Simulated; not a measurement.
# WC: magnetic order and moments

This session on WC sets out to find which magnetic order is lowest.

Method: DFT PBE, scalar-relativistic, plane waves, PAW for the base; runs at other levels say so in their headings and inputs.

3 further runs of the same task are left out: 1 for a known fault of the program, 2 set aside as unsound or not needed.

## Step 1: The system as given

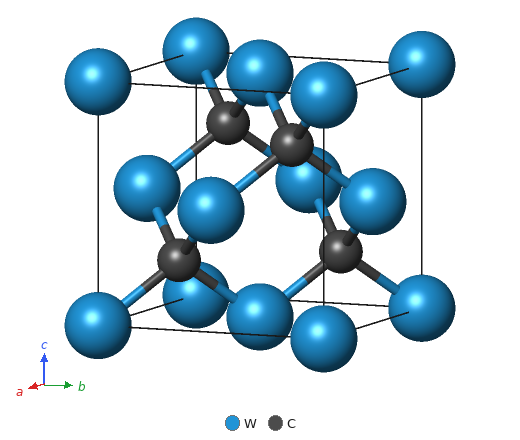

The starting structure, seen slightly off an axis (tungsten blue, carbon dark grey). Atoms on the faces are drawn again on the opposite ones. The cell drawn here is the conventional one.

As a file:

```
CELL_PARAMETERS angstrom
0.00000 2.34926 2.34926
2.34926 0.00000 2.34926
2.34926 2.34926 0.00000
ATOMIC_POSITIONS crystal
W 0.00000 0.00000 0.00000
C 0.25000 0.25000 0.25000
```

This cell was relaxed beforehand with the same method: volume 12.97 Å³/atom, gap on the mesh none (metal).

This is a hypothetical structure, made by putting the elements on a prototype's sites.

## Step 2: Start: large parallel starting moments

Contents of input.yaml:

```yaml
crystal:
  lattice:
    - [0.0, 2.3492623202, 2.3492623202]
    - [2.3492623202, 0.0, 2.3492623202]
    - [2.3492623202, 2.3492623202, 0.0]
  atoms:
    - { symbol: W, position: [0.0, 0.0, 0.0], spin: 2.5 }
    - { symbol: C, position: [0.25, 0.25, 0.25] }
basis:
  ecutwfc: 420
kpoints:
  mp_grid: { grid: [16, 16, 16] }
hamiltonian:
  xc: pbe
scf:
  occupations: { method: gaussian, width: 0.1 }
  lower_state_search: "off"
output:
  forces: true
  stress: true
  eigenvalues: true
  populations: true
magnetization:
  spin_polarized: true
```

Started as:

```
$ dft run input.yaml --threads 1 --pin off --max-ram 2560MiB --backend cpu --events-out ev --progress --plain --runs-dir out
```

Log, shortened:

```text
Warning: RAYON_NUM_THREADS=1 ignored (pool sized by the plan → 1); use --threads N
[...]
Pseudopotentials: kind: paw
Pseudopotential: W, paw, valence charge 14, recommended cutoff 420 eV (normal), W.paw
Pseudopotential: C, paw, valence charge 4, recommended cutoff 420 eV (normal), C.paw
Functional definition: PBE
[...]
Crystal: 2 atoms, lattice volume = 25.931 Å³
Basis set: ecut = 420 eV, 531 PW (Γ), exchange–correlation on 48×48×48 points (8 copies of the dense FFT grid, shifted against one another)
Bands: 15, of which v1, the nominal top of the filled ones, is band 9 counted from 1 (8 counted from 0)
Symmetry: 24 space group operations
Space group: F-43m (ITA 216), of the structure as read, at distance tolerance 3.0e-5 Å
Magnetic group: BNS 216.74 (UNI 1576), of the structure as read, at distance tolerance 3.0e-5 Å
k-points: 145 of 4096 (time reversal used)
[...]
Starting moments: Σ|m| = 2.5 μB on 1 of 2 sites
[...]
SCF iter   1: F=—  HF=-10636.350926 eV  |F-HF|=—  |Δ(HF+E_count)|=         —  Δρ=1.29e-1 (↑1.29e-1 ↓9.83e-2)  dr2=8.87e0  dr2_m=1.63e0  M=0.637 μB ∫|m|=0.729 μB  β_m=0.30  ethr=3.10e-3  ⟨swp⟩=5.0  Hψ=21939  notcnv=0
[...]
spin-set hold released at iteration 7 (site moments contracting): the magnetisation degrees of freedom join the quasi-Newton model from the next iteration; the mixer history was flushed
[...]
SCF iter  16: F=-10634.706293 eV  HF=-10634.706293 eV  |F-HF|=3.64e-12  |Δ(HF+E_count)|=  2.02e-10  Δρ=6.43e-8 (↑6.43e-8 ↓5.47e-8)  dr2=2.41e-13  dr2_m=7.36e-13  M=-0.000 μB ∫|m|=0.000 μB  ethr=1.00e-12  ⟨swp⟩=1.0  Hψ=11404  notcnv=0
WARN: the starting moments were not kept: the SCF closed with an absolute magnetisation of 1.1e-6 μB, where they sum to 2.5 μB in size (1 site). That is at most 0.1 of that sum. Measured as dr2_m measures the in/out step, that magnetisation stands 2.2e-13 eV from none, at or under the [...]
SCF converged after 16 iterations
Magnetization: -0.0000 μB (9.0000 up, 9.0000 down)
Absolute magnetization: 0.0000 μB (∫|ρ↑−ρ↓|, with the PAW one-centre terms)
Spin contamination: 0.0000 ħ² per cell (⟨S²⟩ above its minimum at these occupations)
Per-site moments (μB) at R_I (Å): [(-2.561975488702337e-7, 0.8392398503967935), (3.3138133897451514e-7, 0.8392398503967935)]
Free energy (F): -10634.706293 eV
[...]
E sigma→0 (E₀):  -10634.703689 eV
Entropy (-TS):   -0.005207 eV (-2.603 meV/atom)
Fermi energy:    16.478436 eV
[...]
--- Forces (eV/Å), atoms counted from 1 ---
  atom   1  W      0.00000000    -0.00000000    -0.00000000
  atom   2  C     -0.00000000     0.00000000     0.00000000
[...]
--- Stress (GPa, compression-positive) ---
       -0.003405       0.000000      -0.000000
       -0.000000      -0.003405      -0.000000
       -0.000000      -0.000000      -0.003405
  P = ⅓ Tr σ = -0.0034 GPa (-0.034 kbar)
--- Band table (eV; the first three rows and the last of 290) ---
  k-point 0 ↑: bands = ["-58.1977", "-22.3675", "-22.3675", "-22.3675", "2.7689", "10.8618", "10.8618", "10.8618", "16.4488", "16.4488", "19.1575", "24.0413", "24.0413", "24.0413", "30.5127"]
[...]
--- Löwdin populations: 2 sites ---
  site symbol       q [e]    m [muB]
     0      W     13.1369    -0.0000
     1      C      4.7766     0.0000
  spilling = 0.004804 (of n_electrons = 18.000000)
```

It took 17 s on 1 thread of Intel Xeon at 2.70GHz, shared host; peak memory 0.43 GiB.

This run gives -5317.3518 eV/atom at zero smearing, pressure 0.00 GPa and no gap on the mesh. The moments have vanished. The log warns that the starting moments were lost.

## Step 3: Magnetic start: antiferromagnetic, doubled cell, propagation vector (0, 0, 1/2)

Contents of input.yaml:

```yaml
crystal:
  lattice:
    - [0.0, 2.3492623202, 2.3492623202]
    - [2.3492623202, 0.0, 2.3492623202]
    - [4.6985246405, 4.6985246405, 0.0]
  atoms:
    - { symbol: W, position: [1.0, 0.0, 0.0], spin: 1.0 }
    - { symbol: C, position: [0.25, 0.25, 0.125] }
    - { symbol: W, position: [1.0, 0.0, 0.5], spin: -1.0 }
    - { symbol: C, position: [0.25, 0.25, 0.625] }
basis:
  ecutwfc: 420
kpoints:
  mp_grid: { grid: [16, 16, 8] }
hamiltonian:
  xc: pbe
scf:
  occupations: { method: gaussian, width: 0.1 }
  lower_state_search: "off"
output:
  forces: true
  stress: true
  eigenvalues: true
  populations: true
magnetization:
  spin_polarized: true
```

Started as:

```
$ dft run input.yaml --threads 1 --pin off --max-ram 2560MiB --backend cpu --events-out ev --progress --plain --runs-dir out
```

Log, shortened:

```text
Warning: RAYON_NUM_THREADS=1 ignored (pool sized by the plan → 1); use --threads N
[...]
[... 4 set-up lines as earlier in the session ...]
[...]
Crystal: 4 atoms, lattice volume = 51.863 Å³
Basis set: ecut = 420 eV, 1033 PW (Γ), exchange–correlation on 48×48×90 points (8 copies of the dense FFT grid, shifted against one another)
Bands: 23, of which v1, the nominal top of the filled ones, is band 18 counted from 1 (17 counted from 0)
Symmetry: 6 space group operations
Space group: R3m (ITA 160), of the structure as read, at distance tolerance 3.7e-5 Å
Magnetic group: BNS 160.68 (UNI 1298), of the structure as read, at distance tolerance 3.7e-5 Å
k-points: 213 of 2048 (time reversal used)
[...]
Starting moments: Σ|m| = 2 μB on 2 of 4 sites
Starting magnetic order: antiferromagnet; a translation exchanges its spin sublattices: spin-degenerate at every k-point
[...]
WARN: the starting moments were not kept: the SCF closed with an absolute magnetisation of 8.5e-6 μB, where they sum to 2 μB in size (2 sites). That is at most 0.1 of that sum. Measured as dr2_m measures the in/out step, that magnetisation stands 7.7e-12 eV from none, at or under the [...]
Per-site moments (μB) at R_I (Å): [(6.598535814492618e-7, 0.839239850398778), (2.755601035557276e-7, 0.839239850398778), (-7.118790105805282e-7, 0.839239850398778), (-2.432041581522244e-7, 0.839239850398778)]
Free energy (F): -21269.412585 eV
[...]
E sigma→0 (E₀):  -21269.407378 eV
Entropy (-TS):   -0.010414 eV (-2.603 meV/atom)
Fermi energy:    16.478440 eV
[...]
--- Forces (eV/Å), atoms counted from 1 ---
  atom   1  W     -0.00000097    -0.00000097     0.00000097
  atom   2  C     -0.00001025    -0.00001025     0.00001025
  atom   3  W      0.00000134     0.00000134    -0.00000134
  atom   4  C      0.00000979     0.00000979    -0.00000979
[...]
--- Stress (GPa, compression-positive) ---
       -0.003378       0.000001      -0.000001
        0.000001      -0.003378      -0.000001
       -0.000001      -0.000001      -0.003378
  P = ⅓ Tr σ = -0.0034 GPa (-0.034 kbar)
--- Band table (eV; the first three rows and the last of 426) ---
[... band rows left out ...]
[...]
--- Löwdin populations: 4 sites ---
  site symbol       q [e]    m [muB]
     0      W     13.1369     0.0000
     1      C      4.7766     0.0000
     2      W     13.1369    -0.0000
     3      C      4.7766    -0.0000
  spilling = 0.004804 (of n_electrons = 36.000000)
```

It took 79 s on 1 thread of Intel Xeon at 2.70GHz, shared host; peak memory 0.72 GiB.

This run gives -5317.3518 eV/atom at zero smearing, pressure 0.00 GPa and no gap on the mesh. The moments have vanished. The log warns that the starting moments were lost.

## Step 4: The magnetic starts in order of energy

All runs keep the base geometry. A propagation vector, in units of the reciprocal vectors, doubles the cell. Energies are extrapolated to zero smearing. Site moments are spin moments in atom-centred spheres that scale with the neighbour distance.

```csv
start,ends,energy above the lowest (meV/atom),site moments (μB),gap on the mesh (eV),pressure (GPa),CPU time
no spin,non-magnetic (imposed),0.00,none,metal,0.0,27 s
large parallel starting moments,non-magnetic,0.00,none over 0.05,metal,0.0,17 s
"antiferromagnetic, doubled cell, propagation vector (0, 0, 1/2)",non-magnetic,0.00,none over 0.05,metal,0.0,79 s
```

## Step 5: Magnetic start with r2SCAN: no spin polarisation

Contents of input.yaml:

```yaml
crystal:
  lattice:
    - [0.0, 2.3492623202, 2.3492623202]
    - [2.3492623202, 0.0, 2.3492623202]
    - [2.3492623202, 2.3492623202, 0.0]
  atoms:
    - { symbol: W, position: [0.0, 0.0, 0.0] }
    - { symbol: C, position: [0.25, 0.25, 0.25] }
basis:
  ecutwfc: 500
kpoints:
  mp_grid: { grid: [16, 16, 16] }
hamiltonian:
  xc: r2scan
scf:
  occupations: { method: gaussian, width: 0.1 }
  lower_state_search: "off"
output:
  forces: true
  stress: true
  eigenvalues: true
```

Started as:

```
$ dft run input.yaml --threads 1 --pin off --max-ram 2560MiB --backend cpu --events-out ev --progress --plain --runs-dir out
```

Log, shortened:

```text
Warning: RAYON_NUM_THREADS=1 ignored (pool sized by the plan → 1); use --threads N
[...]
[... 1 set-up line as earlier in the session ...]
Pseudopotential: W, paw, valence charge 14, recommended cutoff 500 eV (meta_gga), W.paw
Pseudopotential: C, paw, valence charge 4, recommended cutoff 500 eV (meta_gga), C.paw
Functional definition: r2SCAN
[...]
Crystal: 2 atoms, lattice volume = 25.931 Å³
Basis set: ecut = 500 eV, 645 PW (Γ), exchange–correlation on 100×100×100 points (64 copies of the dense FFT grid, shifted against one another)
Bands: 13, of which v1, the nominal top of the filled ones, is band 9 counted from 1 (8 counted from 0)
[... 2 set-up lines as earlier in the session ...]
k-points: 145 of 4096 (time reversal used)
[...]
SCF iter   1: F=-10647.946985 eV  HF=-10647.920258 eV  |F-HF|=2.67e-2  |Δ(HF+E_count)|=         —  Δρ=7.33e-3  dr2=7.85e-3  dr2_τ=1.87e-1  ethr=1.77e-3  ⟨swp⟩=5.1  Hψ=11241  notcnv=0
[...]
SCF iter   7: F=-10647.950171 eV  HF=-10647.950171 eV  |F-HF|=1.78e-8  |Δ(HF+E_count)|=   3.56e-7  Δρ=2.15e-5  dr2=5.41e-8  dr2_τ=2.54e-8  ethr=5.56e-10  ⟨swp⟩=4.0  Hψ=8146  notcnv=0
[...]
SCF converged after 7 iterations
Free energy (F): -10647.950171 eV
[...]
E sigma→0 (E₀):  -10647.947603 eV
Entropy (-TS):   -0.005136 eV (-2.568 meV/atom)
Fermi energy:    16.501473 eV
[...]
--- Forces (eV/Å), atoms counted from 1 ---
  atom   1  W      0.00000000     0.00000000    -0.00000000
  atom   2  C     -0.00000000     0.00000000    -0.00000000
[...]
--- Stress (GPa, compression-positive) ---
       -3.489309      -0.000000      -0.000000
       -0.000000      -3.489309       0.000000
       -0.000000       0.000000      -3.489309
  P = ⅓ Tr σ = -3.4893 GPa (-34.893 kbar)
--- Band table (eV; the first three rows and the last of 145) ---
  k-point 0: bands = ["-60.2169", "-23.7337", "-23.7337", "-23.7337", "1.9096", "10.4953", "10.4953", "10.4953", "16.4764", "16.4764", "19.3017", "24.4046", "24.4046"]
[...]
```

Run time: 8 s. Hardware: 1 thread of Intel Xeon at 2.70GHz, shared host; peak memory 0.45 GiB.

This run gives -5323.9738 eV/atom at zero smearing, pressure -3.49 GPa and no gap on the mesh.

## Step 6: Start: large parallel starting moments, with r2SCAN

input.yaml: that of step 5 with these lines changed.

```diff
@@ -6,3 +6,3 @@
   atoms:
-    - { symbol: W, position: [0.0, 0.0, 0.0] }
+    - { symbol: W, position: [0.0, 0.0, 0.0], spin: 2.5 }
     - { symbol: C, position: [0.25, 0.25, 0.25] }
@@ -21 +21,4 @@
   eigenvalues: true
+  populations: true
+magnetization:
+  spin_polarized: true
```

Started as:

```
$ dft run input.yaml --threads 1 --pin off --max-ram 2560MiB --backend cpu --events-out ev --progress --plain --runs-dir out
```

Log, shortened:

```text
Warning: RAYON_NUM_THREADS=1 ignored (pool sized by the plan → 1); use --threads N
[...]
[... 4 set-up lines as earlier in the session ...]
[...]
Crystal: 2 atoms, lattice volume = 25.931 Å³
Basis set: ecut = 500 eV, 645 PW (Γ), exchange–correlation on 100×100×100 points (64 copies of the dense FFT grid, shifted against one another)
Bands: 15, of which v1, the nominal top of the filled ones, is band 9 counted from 1 (8 counted from 0)
[... 2 set-up lines as earlier in the session ...]
Magnetic group: BNS 216.74 (UNI 1576), of the structure as read, at distance tolerance 3.0e-5 Å
k-points: 145 of 4096 (time reversal used)
[...]
Starting moments: Σ|m| = 2.5 μB on 1 of 2 sites
[...]
WARN: the starting moments were not kept: the SCF closed with an absolute magnetisation of 4.9e-5 μB, where they sum to 2.5 μB in size (1 site). That is at most 0.1 of that sum. Measured as dr2_m measures the in/out step, that magnetisation stands 5.5e-10 eV from none, at or under the [...]
Absolute magnetization: 0.0000 μB (∫|ρ↑−ρ↓|, with the PAW one-centre terms)
Spin contamination: 0.0000 ħ² per cell (⟨S²⟩ above its minimum at these occupations)
Per-site moments (μB) at R_I (Å): [(-2.1899298686542698e-5, 0.8392398503967935), (6.600429368037766e-6, 0.8392398503967935)]
Free energy (F): -10647.950171 eV
[...]
E sigma→0 (E₀):  -10647.947603 eV
Entropy (-TS):   -0.005136 eV (-2.568 meV/atom)
Fermi energy:    16.501520 eV
[...]
--- Forces (eV/Å), atoms counted from 1 ---
  atom   1  W      0.00000000     0.00000000    -0.00000000
  atom   2  C     -0.00000000     0.00000000     0.00000000
[...]
--- Stress (GPa, compression-positive) ---
       -3.489033      -0.000000      -0.000000
       -0.000000      -3.489033      -0.000000
       -0.000000      -0.000000      -3.489033
  P = ⅓ Tr σ = -3.4890 GPa (-34.890 kbar)
--- Band table (eV; the first three rows and the last of 290) ---
  k-point 0 ↑: bands = ["-60.2167", "-23.7336", "-23.7336", "-23.7336", "1.9096", "10.4953", "10.4953", "10.4953", "16.4765", "16.4765", "19.3017", "24.4047", "24.4047", "24.4047", "31.2506"]
[...]
--- Löwdin populations: 2 sites ---
  site symbol       q [e]    m [muB]
     0      W     13.1080    -0.0000
     1      C      4.8024     0.0000
  spilling = 0.004983 (of n_electrons = 18.000000)
```

Run time: 41 s. Hardware: 1 thread of Intel Xeon at 2.70GHz, shared host; peak memory 0.52 GiB.

This run gives -5323.9738 eV/atom at zero smearing, pressure -3.49 GPa and no gap on the mesh. The moments have vanished. The log warns that the starting moments were lost; that the state wasn't tested for a lower one.

## Step 7: Which state is lowest with r2SCAN

All runs keep the base geometry. Energies are extrapolated to zero smearing. Site moments are spin moments in atom-centred spheres that scale with the neighbour distance.

```csv
start,ends,energy above the lowest (meV/atom),site moments (μB),gap on the mesh (eV),pressure (GPa),CPU time
no spin,non-magnetic (imposed),0.00,none,metal,-3.5,8 s
large parallel starting moments,non-magnetic,0.00,none over 0.05,metal,-3.5,41 s
```

## Step 8: Summary of results

| quantity | value |
| --- | --- |
| magnetic state | non-magnetic from all starts in the table |
| magnetic state with r2SCAN | non-magnetic from all starts in the table |

What this shows: All starts in the table end without moments: as far as tried, the cell is non-magnetic at this level. No start in the table with r2SCAN keeps a moment. Spin-orbit coupling is left out for W.
